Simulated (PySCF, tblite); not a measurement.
# C₃H₁₂B₃N₃Si: geometry, infrared bands and NMR shifts

Aim: predict the infrared bands and NMR shifts of C₃H₁₂B₃N₃Si (`C=CB1NBN(C)BN[SiH2]1`).

The runs use tblite 0.8.0 and PySCF 2.14.0, with density-fitted response routines of our own; the level of theory stands in each step. All values are computed, except where a source is named. Atoms are numbered from 0 throughout.

**1. The starting structure**

22 atoms, charge 0, multiplicity 1; geometry from: force field or distance geometry start.

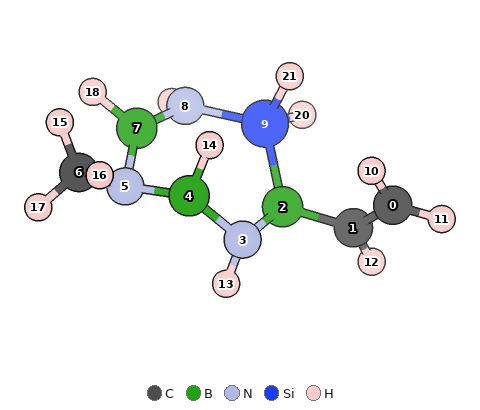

The starting geometry (carbon dark grey, boron green, nitrogen light blue, silicon blue, hydrogen pink), atoms numbered.

**2. Optimising the geometry with GFN2-xTB**

What the job is given:

```
{"job": {"kind": "relax", "xc": "GFN2-xTB", "basis": "xTB"}, "charge": 0, "multiplicity": 1}
C      3.550200    -0.249000     0.789200
C      2.982800     0.045300    -0.395000
B      1.440600     0.151200    -0.570300
N      0.802800    -1.245000    -0.603800
B     -0.584100    -1.203200     0.022700
N     -1.867500    -0.727900    -0.700400
C     -2.949000    -1.471900    -0.126700
B     -1.980300     0.744500    -0.327900
N     -1.110000     1.933000    -0.315800
Si     0.570700     1.728900     0.104600
H      2.853500    -0.401600     1.622100
H      4.610600    -0.330800     0.934600
H      3.621300     0.207500    -1.252200
H      0.797600    -1.623500    -1.580400
H     -0.545100    -0.731900     1.126200
H     -3.658900    -0.801400     0.442300
H     -2.580300    -2.217500     0.616400
H     -3.516600    -2.079600    -0.881800
H     -3.109800     0.988500     0.018200
H     -1.346900     2.690100    -0.975200
H      1.328000     2.911900    -0.331100
H      0.680000     1.701800     1.581900
```

Command:

```bash
$ OMP_NUM_THREADS=1 python probes_run.py task.json out
```

This one command runs all jobs of the session in turn.

Output:

```text
step      E/eV     max force
  0    -727.08277    3.194
  1    -727.70089    2.281
  2    -728.28283    2.140
  3    -728.52804    1.445
  4    -728.87826    0.924
  5    -729.00839    1.059
  6    -729.13901    0.948
  7    -729.25572    0.826
  8    -729.35529    0.830
  9    -729.43214    0.785
 10    -729.50859    0.608
 11    -729.57443    0.856
 12    -729.63840    0.752
 13    -729.70447    0.679
 14    -729.78884    0.696
 15    -729.88155    0.735
 16    -729.96792    0.661
 17    -730.04563    0.685
 18    -730.11922    0.564
 19    -730.17677    0.729
 20    -730.25363    0.933
 21    -730.32846    0.710
 22    -730.43747    0.623
 23    -730.49683    0.593
 24    -730.57300    0.502
 25    -730.60890    0.526
 26    -730.65145    0.435
 27    -730.67981    0.431
 28    -730.69765    0.379
 29    -730.71847    0.314
 30    -730.73828    0.360
 31    -730.75581    0.353
 32    -730.77490    0.328
 33    -730.79260    0.274
 34    -730.80744    0.231
 35    -730.81894    0.229
 36    -730.82807    0.254
 37    -730.83675    0.220
 38    -730.84489    0.219
 39    -730.85137    0.201
 40    -730.85617    0.164
 41    -730.85978    0.146
 42    -730.86287    0.138
 43    -730.86587    0.115
 44    -730.86900    0.139
 45    -730.87258    0.132
 46    -730.87755    0.162
 47    -730.88391    0.212
 48    -730.89062    0.196
 49    -730.89627    0.147
 50    -730.90087    0.141
 51    -730.90494    0.143
 52    -730.90909    0.144
 53    -730.91316    0.115
 54    -730.91624    0.092
 55    -730.91805    0.081
 56    -730.91903    0.068
 57    -730.91973    0.061
 58    -730.92034    0.048
 59    -730.92088    0.038
 60    -730.92127    0.042
 61    -730.92157    0.039
 62    -730.92194    0.042
 63    -730.92236    0.039
 64    -730.92275    0.038
 65    -730.92307    0.041
 66    -730.92335    0.042
 67    -730.92367    0.038
 68    -730.92406    0.046
 69    -730.92447    0.047
 70    -730.92485    0.044
 71    -730.92520    0.049
 72    -730.92561    0.054
 73    -730.92614    0.064
 74    -730.92677    0.061
 75    -730.92738    0.048
 76    -730.92790    0.048
 77    -730.92842    0.052
 78    -730.92904    0.057
 79    -730.92978    0.062
 80    -730.93047    0.054
 81    -730.93111    0.070
 82    -730.93177    0.077
 83    -730.93288    0.072
 84    -730.93420    0.084
 85    -730.93576    0.090
 86    -730.93726    0.086
 87    -730.93903    0.087
 88    -730.94073    0.134
 89    -730.94324    0.151
 90    -730.94554    0.119
 91    -730.94799    0.090
 92    -730.94902    0.084
 93    -730.95111    0.077
 94    -730.95221    0.063
 95    -730.95309    0.092
 96    -730.95410    0.076
 97    -730.95491    0.053
 98    -730.95604    0.052
 99    -730.95655    0.056
100    -730.95755    0.059
101    -730.95822    0.073
102    -730.95900    0.070
103    -730.96004    0.066
104    -730.96143    0.087
105    -730.96285    0.072
106    -730.96421    0.083
107    -730.96548    0.086
108    -730.96707    0.091
109    -730.96897    0.097
110    -730.97047    0.083
111    -730.97161    0.062
112    -730.97232    0.047
113    -730.97278    0.050
114    -730.97322    0.047
115    -730.97371    0.067
116    -730.97417    0.049
117    -730.97456    0.041
118    -730.97488    0.034
119    -730.97530    0.044
120    -730.97579    0.042
121    -730.97619    0.040
122    -730.97645    0.040
123    -730.97665    0.039
124    -730.97688    0.039
125    -730.97714    0.031
126    -730.97737    0.037
127    -730.97753    0.030
128    -730.97766    0.025
129    -730.97782    0.032
130    -730.97804    0.031
131    -730.97828    0.040
132    -730.97848    0.033
133    -730.97866    0.031
134    -730.97883    0.035
135    -730.97902    0.031
136    -730.97924    0.037
137    -730.97952    0.038
138    -730.97985    0.059
139    -730.98025    0.072
140    -730.98068    0.070
141    -730.98119    0.052
142    -730.98170    0.045
143    -730.98217    0.050
144    -730.98257    0.059
145    -730.98294    0.052
146    -730.98315    0.080
147    -730.98339    0.032
148    -730.98357    0.038
149    -730.98370    0.021
150    -730.98379    0.018
151    -730.98384    0.019
152    -730.98390    0.019
153    -730.98397    0.019
154    -730.98406    0.018
155    -730.98414    0.017
156    -730.98421    0.018
157    -730.98428    0.019
158    -730.98434    0.017
159    -730.98439    0.011
160    -730.98442    0.013
161    -730.98443    0.011
162    -730.98445    0.010
163    -730.98447    0.009
```

Relaxation path: (not every step is listed)

```csv
step,energy from step 0 (eV),largest force (eV/Å)
0,0.0000,3.1941
1,-0.6181,2.2809
2,-1.2001,2.1400
3,-1.4453,1.4452
4,-1.7955,0.9243
5,-1.9256,1.0591
6,-2.0562,0.9483
7,-2.1730,0.8256
8,-2.2725,0.8296
23,-3.4141,0.5933
38,-3.7621,0.2191
53,-3.8304,0.1152
68,-3.8413,0.0456
83,-3.8501,0.0724
98,-3.8733,0.0519
113,-3.8900,0.0502
128,-3.8949,0.0249
143,-3.8994,0.0499
158,-3.9016,0.0165
159,-3.9016,0.0112
160,-3.9017,0.0129
161,-3.9017,0.0112
162,-3.9017,0.0099
163,-3.9017,0.0095
```

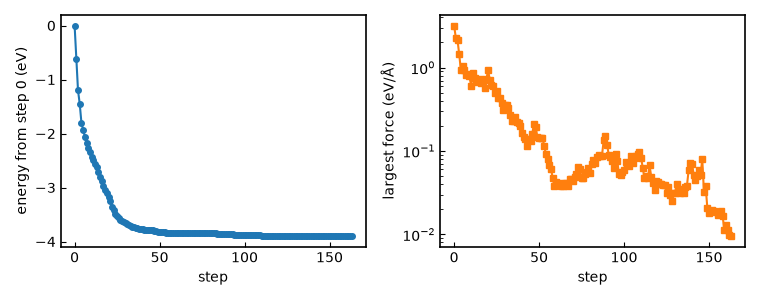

Energy and largest force along the relaxation.

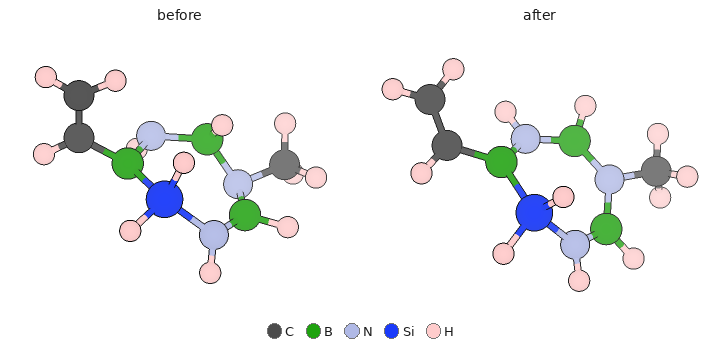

Before and after, at one scale.

Distances of close pairs at the start and the end, largest changes first:

```csv
bond,before (Å),after (Å),change (Å)
B4–N5,1.548,1.407,-0.141
B2–N3,1.535,1.398,-0.137
N3–B4,1.522,1.441,-0.081
B7–N8,1.473,1.397,-0.076
N5–B7,1.523,1.448,-0.075
C6–H15,1.130,1.092,-0.039
N3–H13,1.047,1.014,-0.034
C6–H17,1.123,1.092,-0.031
```

The final coordinates are the input of the step that follows.

**3. Harmonic vibrations with GFN2-xTB**

What the job is given:

```
{"job": {"kind": "ir", "xc": "GFN2-xTB", "basis": "xTB"}, "charge": 0, "multiplicity": 1}
C      3.806930    -0.613711     0.369045
C      3.001658     0.298775    -0.165677
B      1.439445     0.318911    -0.033748
N      0.771063    -0.908642    -0.054261
B     -0.596840    -1.336706     0.095514
N     -1.777289    -0.601642    -0.117885
C     -3.035148    -1.320320     0.090365
B     -1.999472     0.726623    -0.650584
N     -1.104039     1.797373    -0.601168
Si     0.459749     1.993135     0.167546
H      3.421255    -1.446202     0.939621
H      4.883273    -0.569593     0.291868
H      3.475861     1.120880    -0.694219
H      1.390022    -1.709308    -0.110516
H     -0.717993    -2.475282     0.393370
H     -3.665606    -0.776794     0.796533
H     -2.849667    -2.315671     0.488275
H     -3.584915    -1.417100    -0.848313
H     -3.054435     0.922966    -1.144350
H     -1.463284     2.643070    -1.016212
H      0.987268     3.188358    -0.538196
H      0.201756     2.500266     1.540573
```

Output:

```text
mode    cm-1     km/mol
  1      34.2      0.23
  2      63.5      0.32
  3      80.3      1.93
  4     110.0      0.29
  5     146.3      0.74
  6     191.1      0.25
  7     205.1      3.22
  8     224.8      0.64
  9     252.5      1.09
 10     300.1      2.92
 11     341.2     11.53
 12     370.8      3.90
 13     386.6      7.11
 14     466.5     21.68
 15     535.2      6.84
 16     552.5     14.51
 17     573.5     12.79
 18     595.4     21.47
 19     622.9     43.06
 20     650.7     16.03
 21     711.4     46.79
 22     741.5     19.18
 23     749.7    158.88
 24     792.7    118.64
 25     822.4    259.90
 26     834.4    280.95
 27     848.3     40.52
 28     914.7     13.04
 29     990.5     18.77
 30    1017.5     11.73
 31    1039.7     11.65
 32    1055.0     23.37
 33    1096.6      4.63
 34    1107.6      0.79
 35    1116.7      3.36
 36    1147.0     53.27
 37    1218.4     52.41
 38    1279.9     16.51
 39    1286.7      9.29
 40    1311.6     62.76
 41    1328.3    296.98
 42    1398.1    213.18
 43    1416.3    680.02
 44    1426.6     13.74
 45    1429.8    162.48
 46    1488.2      6.48
 47    1500.0      9.80
 48    1654.2      6.94
 49    2053.5    534.75
 50    2088.9    317.40
 51    2508.0    229.50
 52    2525.2    238.85
 53    2957.9     43.60
 54    2977.1     53.69
 55    3010.1     51.75
 56    3020.9     42.61
 57    3065.5     42.01
 58    3078.2     80.96
 59    3380.7      4.23
 60    3459.0      0.29
```

Which atoms move in the most intense modes:

```
cm⁻¹  km/mol                                 atoms
 822   259.9  H13 42 %, H14 23 %, B4 13 %, N3 12 %
 834   280.9                    H20 46 %, H21 43 %
1328   297.0    B7 33 %, N3 14 %, N8 13 %, B2 13 %
1416   680.0             N3 33 %, B2 20 %, B7 17 %
2054   534.8                    H21 69 %, H20 27 %
2089   317.4                    H20 70 %, H21 28 %
2508   229.5                              H14 89 %
2525   238.8                              H18 89 %
```

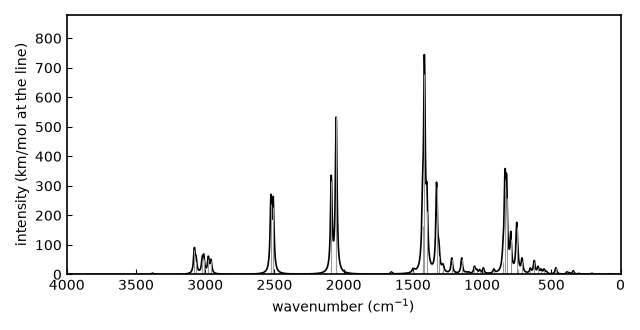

The infrared spectrum from these modes, unscaled. Lines are broadened to a width of 14 cm⁻¹ (Lorentzian).

**4. Shielding tensors: PBE0/pcSseg-1**

Same as in step 3 but for these lines:

```diff
@@ -1,2 +1,2 @@
-{"job": {"kind": "ir", "xc": "GFN2-xTB", "basis": "xTB"}, "charge": 0, "multiplicity": 1}
+{"job": {"kind": "nmr", "xc": "PBE0", "basis": "pcSseg-1"}, "charge": 0, "multiplicity": 1}
 C      3.806930    -0.613711     0.369045
```

Level: GIAO PBE0/pcSseg-1 NMR shielding, non-relativistic, gas phase.

Output:

```text
coarse grid: 18768 points
cycle   1  E = -649.2695751756  dE =  1.228e+00  |g| = 5.736e-01  |ddm| = 4.160e+00
cycle   2  E = -649.2281705426  dE =  4.140e-02  |g| = 7.331e-01  |ddm| = 1.117e+00
cycle   3  E = -649.3493563697  dE = -1.212e-01  |g| = 9.403e-02  |ddm| = 6.741e-01
cycle   4  E = -649.3511625039  dE = -1.806e-03  |g| = 3.559e-02  |ddm| = 9.449e-02
cycle   5  E = -649.3514619975  dE = -2.995e-04  |g| = 1.073e-02  |ddm| = 3.358e-02
cycle   6  E = -649.3514867044  dE = -2.471e-05  |g| = 3.973e-03  |ddm| = 1.074e-02
cycle   7  E = -649.3514904767  dE = -3.772e-06  |g| = 7.408e-04  |ddm| = 3.752e-03
final grid: 176616 points
cycle   8  E = -649.3986641305  dE = -5.431e-05  |g| = 1.014e-02  |ddm| = 3.478e-02
cycle   9  E = -649.3986524722  dE =  1.166e-05  |g| = 1.266e-02  |ddm| = 1.849e-02
cycle  10  E = -649.3986885863  dE = -3.611e-05  |g| = 1.373e-03  |ddm| = 9.895e-03
cycle  11  E = -649.3986890156  dE = -4.294e-07  |g| = 2.949e-04  |ddm| = 1.175e-03
cycle  12  E = -649.3986890346  dE = -1.896e-08  |g| = 1.032e-04  |ddm| = 3.148e-04
cycle  13  E = -649.3986890370  dE = -2.409e-09  |g| = 4.116e-05  |ddm| = 1.269e-04
cycle  14  E = -649.3986890374  dE = -4.025e-10  |g| = 9.838e-06  |ddm| = 3.678e-05
converged SCF energy = -649.3986890374

GIAO shielding tensors (ppm)
atom      isotropic    diamagn.    paramagn.     s11        s22        s33       span
  0 C       53.462     255.175    -201.713    -61.459     52.187    169.658    231.117
  1 C       32.462     261.174    -228.712    -93.581     24.785    166.183    259.763
  2 B       54.337     199.540    -145.202      9.820     33.105    120.087    110.267
  3 N       92.333     324.551    -232.218    -52.050    115.575    213.474    265.524
  4 B       68.555     198.401    -129.846     40.736     70.165     94.763     54.027
  5 N      129.594     325.131    -195.537    -24.162    180.634    232.311    256.473
  6 C      139.789     239.556     -99.767    107.884    129.799    181.684     73.800
  7 B       67.758     196.613    -128.855     34.205     69.056    100.012     65.807
  8 N      178.049     324.259    -146.210     95.889    196.059    242.199    146.310
  9 Si     402.378     882.558    -480.180    347.285    385.676    474.173    126.889
 10 H       25.718      33.584      -7.866     22.270     25.329     29.553      7.283
 11 H       25.728      27.220      -1.493     23.459     24.972     28.751      5.292
 12 H       24.802      30.601      -5.800     21.358     24.504     28.543      7.185
 13 H       24.987      34.654      -9.667     20.499     26.863     27.599      7.099
 14 H       26.977      33.401      -6.424     23.599     27.698     29.634      6.036
 15 H       28.487      26.979       1.508     24.108     26.724     34.630     10.523
 16 H       28.510      27.984       0.526     24.685     27.962     32.883      8.198
 17 H       28.272      26.725       1.547     24.422     26.204     34.191      9.768
 18 H       27.069      31.110      -4.041     23.918     27.427     29.860      5.942
 19 H       28.340      30.069      -1.729     21.072     27.882     36.065     14.994
 20 H       26.689      30.092      -3.403     22.927     25.845     31.296      8.369
 21 H       26.553      29.793      -3.240     23.007     25.228     31.422      8.415
```

Wall time 63 s (1 thread of Arm Neoverse V1, shared host); peak memory 1.1 GiB.

The references, computed at this level on geometries of the same kind, shield at (ppm): ¹H TMS 31.72, ¹³C TMS 186.9, ²⁹Si TMS 349.2, ¹⁵N NH3 267.7, ¹¹B BF3·OEt2 100.1. Their shielding less the atom's gives the shift. The references are single molecules in the gas phase, so shifts against H2O, NH3, PH3, H3PO4 or CFCl3 are not on the usual liquid scales and can be off by tens of ppm. Atoms listed in one row are averaged.

| atoms | environment | σ (ppm) | δ (ppm) | δ scaled to CDCl3 |
| --- | --- | --- | --- | --- |
| C1 | alkene CH | 32.5 | 154.5 | 148.8 |
| C0 | terminal =CH2 carbon | 53.5 | 133.5 | 128.3 |
| C6 | methyl carbon bonded to N | 139.8 | 47.1 | 44.1 |
| H12 | hydrogen on an alkene CH | 24.80 | 6.92 | 6.63 |
| H13 | hydrogen on a nitrogen bonded to 2 B, in a 7-membered ring | 24.99 | 6.73 | – |
| H10 | hydrogen on a terminal =CH2 carbon | 25.72 | 6.00 | 5.76 |
| H11 | hydrogen on a terminal =CH2 carbon | 25.73 | 5.99 | 5.75 |
| H20, H21 | hydrogen on a silicon bonded to B, N, in a 7-membered ring | 26.62 | 5.10 | – |
| H14 | hydrogen on a boron bonded to 2 N, in a 7-membered ring | 26.98 | 4.74 | – |
| H18 | hydrogen on a boron bonded to 2 N, in a 7-membered ring | 27.07 | 4.65 | – |
| H19 | hydrogen on a nitrogen bonded to B, Si, in a 7-membered ring | 28.34 | 3.38 | – |
| H15, H16, H17 | hydrogen on a methyl carbon bonded to N | 28.42 | 3.29 | 3.21 |
| B2 | boron bonded to C, N, Si, in a 7-membered ring | 54.3 | 45.7 | – |
| B7 | boron bonded to 2 N, H, in a 7-membered ring | 67.8 | 32.3 | – |
| B4 | boron bonded to 2 N, H, in a 7-membered ring | 68.6 | 31.5 | – |
| N3 | nitrogen bonded to 2 B, H, in a 7-membered ring | 92.3 | 175.4 | – |
| N5 | nitrogen bonded to C, 2 B, in a 7-membered ring | 129.6 | 138.1 | – |
| N8 | nitrogen bonded to B, Si, H, in a 7-membered ring | 178.0 | 89.7 | – |
| Si9 | silicon bonded to B, N, 2 H, in a 7-membered ring | 402.4 | -53.2 | – |

The scaled column applies a straight-line fit of computed shieldings to shifts measured in CDCl3 (root-mean-square error 0.16 ppm for H, 1.9 ppm for C).

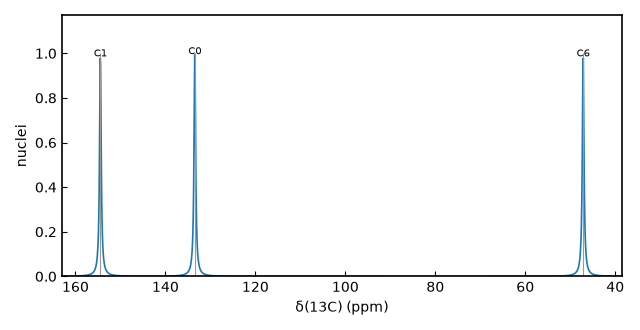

¹³C lines at the computed shifts, without couplings. Lines are broadened to a width of 0.43 ppm (Lorentzian).

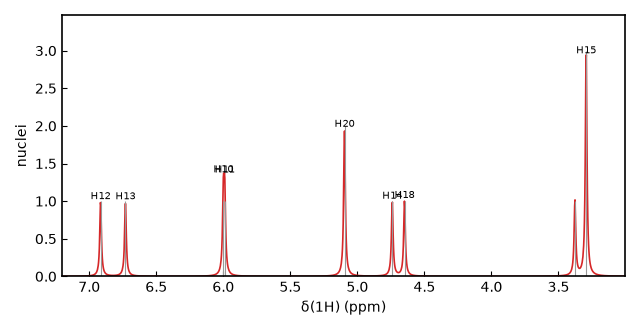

¹H lines at the computed shifts, without couplings. Lines are broadened to a width of 0.01 ppm (Lorentzian).

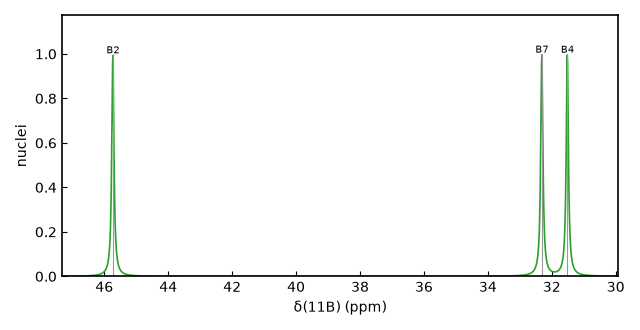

¹¹B lines at the computed shifts, without couplings. Lines are broadened to a width of 0.08 ppm (Lorentzian).

Charges from the same density, by scheme (e):

```csv
atoms,Mulliken,IAO,Hirshfeld,ESP fit
C0,-0.18,-0.28,-0.08,-0.36
C1,-0.40,-0.26,-0.12,-0.25
B2,0.22,-0.01,0.09,0.20
N3,-0.51,-0.40,-0.21,-0.41
B4,0.38,0.18,0.16,0.13
N5,-0.66,-0.31,-0.16,0.08
C6,-0.08,-0.28,-0.06,-0.45
B7,0.40,0.17,0.15,0.18
N8,-0.66,-0.65,-0.27,-0.60
Si9,0.59,0.73,0.30,0.40
```

Hirshfeld charges:

C0 -0.08; C1 -0.12; B2 0.09; N3 -0.21; B4 0.16; N5 -0.16; C6 -0.06; B7 0.15; N8 -0.27; Si9 0.30; H10 0.04; H11 0.05; H12 0.04; H13 0.12; H14 -0.07; H15 0.04; H16 0.05; H17 0.04; H18 -0.07; H19 0.12; H20 -0.09; H21 -0.09

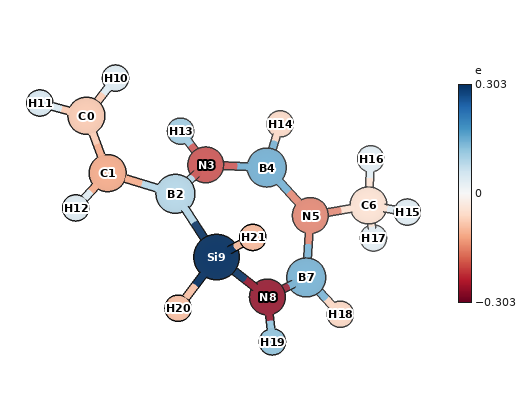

Hirshfeld charges, as colours on the atoms.

Mayer bond orders: C0–C1 1.98, C1–B2 0.94, B2–N3 1.29, N3–B4 1.08, B4–N5 1.21, N5–C6 0.95, N5–B7 1.00, B7–N8 1.30, N8–Si9 0.89, Si9–B2 0.94.

Ring of atoms B2, N3, B4, N5, B7, N8, Si9: NICS(0) 0.7, NICS(1) -0.5, NICS(1)zz 3.8 ppm (means of both faces).

**5. What came out**

| quantity | value |
| --- | --- |
| strongest single infrared mode (GFN2-xTB) | 1416 cm⁻¹, 680 km/mol |
| zero-point energy (GFN2-xTB) | 103.7 kcal/mol |
| ¹³C shifts against TMS (PBE0/pcSseg-1) | 154.5, 133.5, 47.1 ppm |
| ¹H shifts against TMS (PBE0/pcSseg-1, means over atoms taken as alike) | 6.92, 6.73, 6.00, 5.99, 5.10, 4.74, 4.65, 3.38, 3.29 ppm |
| ¹¹B shifts against BF3·OEt2 (PBE0/pcSseg-1) | 45.7, 32.3, 31.5 ppm |
| ¹⁵N shifts against NH3 (PBE0/pcSseg-1) | 175.4, 138.1, 89.7 ppm |
| ²⁹Si shifts against TMS (PBE0/pcSseg-1) | -53.2 ppm |

What this shows: Relaxing lowered the energy by 3.902 eV in 163 steps; the close pair that moved most is B4–N5, from 1.548 to 1.407 Å. No mode is imaginary among the 60: a minimum at this level. The strongest single mode, at 1416 cm⁻¹, has its largest shares on N3, B2 and B7 (the list is cut at 3 atoms). GFN2-xTB is a fitted tight-binding method: band positions and strengths are rough. Its intensities can rank the bands wrongly. C1 (alkene CH) lies farthest downfield among carbon, at 154.5 ppm; an sp2 carbon of a C=C bond. H12 (hydrogen on an alkene CH) lies farthest downfield among hydrogen, at 6.92 ppm; attached to an sp2 carbon and in the plane of the double bond.
